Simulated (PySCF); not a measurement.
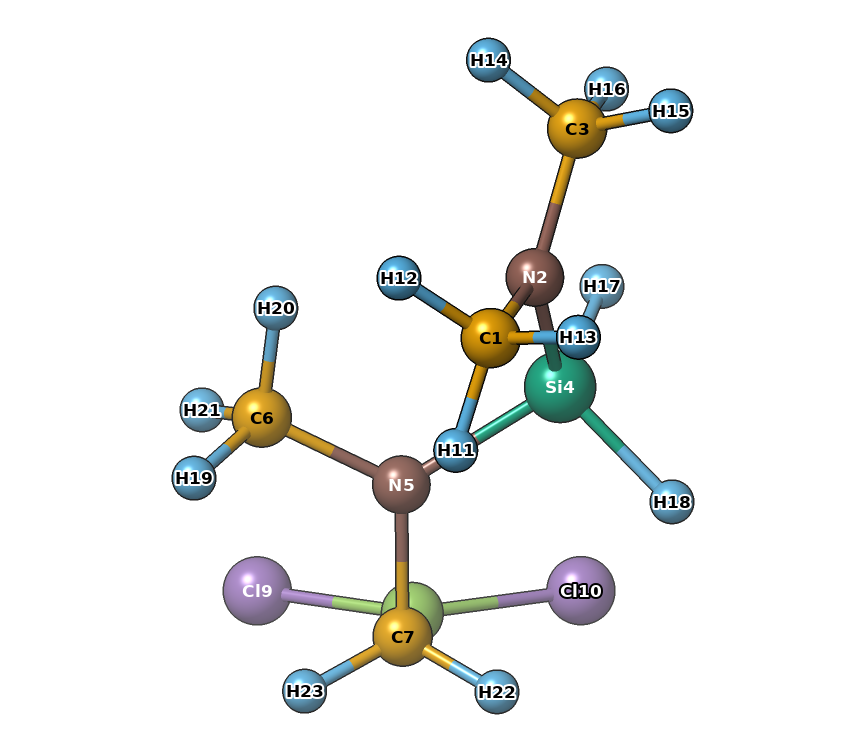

B8 lies behind C7. The molecule seen nearly along the C7–B8 bond, C7 in front. Distant atoms are faded towards the background colour. The geometry was computed by an optimisation with PBE0-D3(BJ)/def2-SVP. No frequency run is at hand to confirm it as a minimum.

### What is the torsion angle N5–C7–B8–Cl9? The sign is positive where the front bond must turn clockwise to cover the back bond.

−87°, about perpendicular.

Time and hardware: the PBE0-D3(BJ)/def2-SVP geometry optimisation behind this (23 atoms in its input) took 10 min of wall time on one thread of Arm Neoverse V1, with a peak memory of 1.2 GiB. The host was shared, so the time is rough.
